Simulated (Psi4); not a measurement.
**CH3BF3Ge+ (SMILES [CH3][Ge+]([F])[B](F)F) at CAM-B3LYP/def2-SVP**

What is the energy change on altering one bond length of CH3BF3Ge+ at CAM-B3LYP/def2-SVP? 

The results are computed with Psi4 1.11.

2 further runs of the same task are left out: 2 set aside as unsound or not needed.

## Step 1: The molecule

CH3BF3Ge+ has 9 atoms, charge +1, and is taken as a singlet. As SMILES, `[CH3][Ge+]([F])[B](F)F`. The shape comes from GFN2-xTB, which is rough for such elements, and wasn't checked as a minimum.

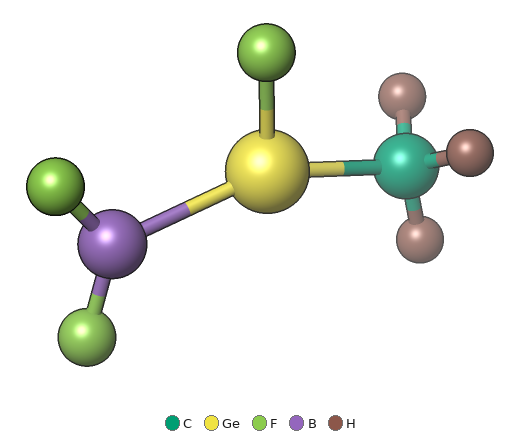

The structure, seen from a chosen angle (carbon teal, germanium yellow, fluorine green, boron purple, hydrogen brown).

## Step 2: Energy and forces at CAM-B3LYP/def2-SVP

Input file run_ase.py:

```python
import numpy as np
from ase.calculators.psi4 import Psi4
from ase import Atoms

atoms = Atoms(['C', 'Ge', 'F', 'B', 'F', 'F', 'H', 'H', 'H'], positions=[
    [-1.827570, -0.232630, -0.019740],
    [0.127990, 0.202360, -0.000590],
    [0.165210, 1.931220, -0.020140],
    [2.303130, -0.280720, 0.029180],
    [3.084040, 0.724700, 0.087070],
    [2.676590, -1.500590, -0.012720],
    [-2.003290, -1.308940, -0.075000],
    [-2.263930, 0.280640, -0.885140],
    [-2.262170, 0.183950, 0.897070],
])
calc = Psi4(atoms=atoms, method='cam-b3lyp', basis='def2-SVP', memory='1600MB', num_threads=1, charge=1, multiplicity=1, label='ch3bf3ge')
calc.psi4.set_options({'puream': True, 'e_convergence': 1e-09, 'd_convergence': 1e-08, 'scf_type': 'pk', 'dft_radial_points': 99, 'dft_spherical_points': 590})
atoms.calc = calc

forces = atoms.get_forces()
print(f'energy: {atoms.get_potential_energy():.6f} eV')
print('forces / eV A^-1')
print(np.round(forces, 5))
```

Started as:

```bash
$ python run_ase.py
```

ch3bf3ge.dat:

```text
[...]
  Running in c1 symmetry.
[...]
  Nuclear repulsion =  431.116058451647575
[...]
  Multiplicity = 1
[...]
  Nalpha       = 36
  Nbeta        = 36
[...]
    Number of basis functions: 117
[...]
   @RKS iter   1: -2439.46843207341044   -2.82889e+00   1.96006e-02 DIIS/ADIIS
[...]
   @RKS iter  13: -2440.59946396228816   -6.82121e-12   2.63749e-09 DIIS
[...]
    Orbital Energies [Eh]
    ---------------------
    Doubly Occupied:
       1A   -399.068894     2A    -50.127976     3A    -44.666732
       4A    -44.663269     5A    -44.661606     6A    -25.001874
       7A    -25.001731     8A    -24.953200     9A    -10.491638
      10A     -7.190412    11A     -6.588703    12A     -4.771695
      13A     -4.762693    14A     -4.755829    15A     -1.598580
      16A     -1.590267    17A     -1.584731    18A     -1.583020
      19A     -1.578369    20A     -1.528529    21A     -1.504353
      22A     -1.413698    23A     -0.994694    24A     -0.871560
      25A     -0.841815    26A     -0.832987    27A     -0.790307
      28A     -0.779986    29A     -0.726328    30A     -0.718011
      31A     -0.703181    32A     -0.700268    33A     -0.688580
      34A     -0.678984    35A     -0.669602    36A     -0.589553
[...]
  @RKS Final Energy: -2440.59946396228816
   => Energetics <=
    Nuclear Repulsion Energy =            431.1160584516475751
    One-Electron Energy =               -4240.2574885359617838
    Two-Electron Energy =                1461.1654158692304009
    DFT Exchange-Correlation Energy =     -92.6234497472039635
    Empirical Dispersion Energy =           0.0000000000000000
    VV10 Nonlocal Energy =                  0.0000000000000000
    Total Energy =                      -2440.5994639622881550
[...]
 Multipole Moments:
 ------------------------------------------------------------------------------------
     Multipole            Electronic (a.u.)      Nuclear  (a.u.)        Total (a.u.)
 ------------------------------------------------------------------------------------
 L = 1.  Multiply by 2.5417464519 to convert [e a0] to [Debye]
 Dipole X            :          5.9285819           -7.2708893           -1.3423074
 Dipole Y            :          0.4477287           -1.5216615           -1.0739328
 Dipole Z            :          0.0670888           -0.0661785            0.0009104
 Magnitude           :                                                    1.7190467
[...]
  -Total Gradient:
     Atom            X                  Y                   Z
    ------   -----------------  -----------------  -----------------
       1       -0.024363035104     0.002517989292     0.000002404536
       2        0.012288051739    -0.018272422651     0.000367131458
       3       -0.000562654129     0.015108855283    -0.000208816809
       4        0.014024559748     0.001570143754     0.000015959592
       5        0.000657294311    -0.009536395874    -0.000352392420
       6        0.001713629390     0.010006584597     0.000496189365
       7       -0.000344341605     0.003839922525     0.000119161813
       8       -0.001807647047    -0.002803520871     0.003208505358
       9       -0.001591987535    -0.002418013474    -0.003670975883
[...]
```

The script printed:

```text
energy: -66412.094145 eV
forces / eV A^-1
[[ 1.2528e+00 -1.2948e-01 -1.2000e-04]
 [-6.3188e-01  9.3961e-01 -1.8880e-02]
 [ 2.8930e-02 -7.7693e-01  1.0740e-02]
 [-7.2117e-01 -8.0740e-02 -8.2000e-04]
 [-3.3800e-02  4.9038e-01  1.8120e-02]
 [-8.8120e-02 -5.1456e-01 -2.5520e-02]
 [ 1.7710e-02 -1.9746e-01 -6.1300e-03]
 [ 9.2950e-02  1.4416e-01 -1.6499e-01]
 [ 8.1860e-02  1.2434e-01  1.8877e-01]]
```

Run time: 35 s. Hardware: 1 thread of Intel Xeon 6975P-C (Granite Rapids), shared host; peak memory 0.93 GiB.

## Step 3: The distorted shape: the energy at CAM-B3LYP/def2-SVP

Input file job.in:

```
memory 1600 mb

molecule geom {
  1 1
  C     -1.478473    -0.643256     0.672597
  Ge     0.477087    -0.208266     0.691747
  F      0.514307     1.520594     0.672197
  B      2.652227    -0.691346     0.721517
  F      3.433137     0.314074     0.779407
  F      3.025687    -1.911216     0.679617
  H     -1.654193    -1.719566     0.617337
  H     -2.263930     0.280640    -0.885140
  H     -1.913073    -0.226676     1.589407
  symmetry c1
  no_reorient
  no_com
}

set {
  basis                def2-SVP
  puream               true
  e_convergence        1e-09
  d_convergence        1e-08
  scf_type             pk
  dft_radial_points    99
  dft_spherical_points 590
}

e_tot, wfn = energy('cam-b3lyp', return_wfn=True)
oeprop(wfn, 'MAYER_INDICES', 'QUADRUPOLE', 'WIBERG_LOWDIN_INDICES', title='CAM-B3LYP')
```

Started as:

```bash
$ psi4 -i job.in -o job.out -n 1
```

job.out:

```text
[...]
  Running in c1 symmetry.
[...]
  Nuclear repulsion =  427.921126362593498
[...]
  Multiplicity = 1
[...]
  Nalpha       = 36
  Nbeta        = 36
[...]
    Number of basis functions: 117
[...]
   @RKS iter   1: -2439.24621226748422   -2.86586e+00   1.97749e-02 DIIS/ADIIS
[...]
   @RKS iter  14: -2440.46824414488174   -5.91172e-12   8.17538e-09 DIIS
[...]
    Orbital Energies [Eh]
    ---------------------
    Doubly Occupied:
       1A   -399.061183     2A    -50.120221     3A    -44.658891
       4A    -44.655522     5A    -44.653952     6A    -24.999363
       7A    -24.999143     8A    -24.945111     9A    -10.525926
      10A     -7.187781    11A     -6.580983    12A     -4.763641
      13A     -4.755024    14A     -4.748438    15A     -1.590642
      16A     -1.582303    17A     -1.576966    18A     -1.575531
      19A     -1.570939    20A     -1.525975    21A     -1.501791
      22A     -1.405956    23A     -0.967857    24A     -0.867848
      25A     -0.835323    26A     -0.830293    27A     -0.787734
      28A     -0.775029    29A     -0.723825    30A     -0.715171
      31A     -0.699589    32A     -0.686843    33A     -0.679714
      34A     -0.666700    35A     -0.597410    36A     -0.555996
[...]
  @RKS Final Energy: -2440.46824414488174
   => Energetics <=
    Nuclear Repulsion Energy =            427.9211263625934976
    One-Electron Energy =               -4234.2850757369469648
    Two-Electron Energy =                1458.3922765392587735
    DFT Exchange-Correlation Energy =     -92.4965713097872424
    Empirical Dispersion Energy =           0.0000000000000000
    VV10 Nonlocal Energy =                  0.0000000000000000
    Total Energy =                      -2440.4682441448821919
[...]
 Multipole Moments:
 ------------------------------------------------------------------------------------
     Multipole            Electronic (a.u.)      Nuclear  (a.u.)        Total (a.u.)
 ------------------------------------------------------------------------------------
 L = 1.  Multiply by 2.5417464519 to convert [e a0] to [Debye]
 Dipole X            :       -144.1881166          144.7229065            0.5347900
 Dipole Y            :         29.4630962          -30.8692659           -1.4061696
 Dipole Z            :        -93.8905446           95.0185741            1.1280295
 Magnitude           :                                                    1.8803627
 L = 2.  Multiply by 1.3450342976 to convert [e a0^2] to [Debye ang]
 Quadrupole XX       :       -941.3506633          921.1329941          -20.2176692
 Quadrupole XY       :        138.5241723         -140.3444341           -1.8202618
[...]
```

It took 23 s on 1 thread of Intel Xeon 6975P-C (Granite Rapids), shared host; peak memory 0.9 GiB.

## Step 4: Summary of results

At CAM-B3LYP/def2-SVP:

| quantity | value |
| --- | --- |
| first shape: total energy | -2440.59946 Eh |
| first shape: HOMO energy | -16.04 eV |
| first shape: LUMO energy | -7.99 eV |
| first shape: HOMO–LUMO gap | 8.05 eV |
| first shape: largest force on an atom | 1.259 eV/Å |
| distorted shape: total energy | -2440.46824 Eh |
| distorted shape: HOMO energy | -15.13 eV |
| distorted shape: LUMO energy | -7.99 eV |
| distorted shape: HOMO–LUMO gap | 7.14 eV |
| energy change with the C1–H8 bond stretched from 1.097 to 1.974 Å | 3.571 eV |

In words: With the C1–H8 bond stretched from 1.097 to 1.974 Å the energy rises by 3.57 eV (82 kcal/mol). The first shape isn't relaxed at this level, so the change isn't measured from a minimum. The largest force (first shape) is 1.26 eV/Å: the shape isn't a stationary point for this species at this level.
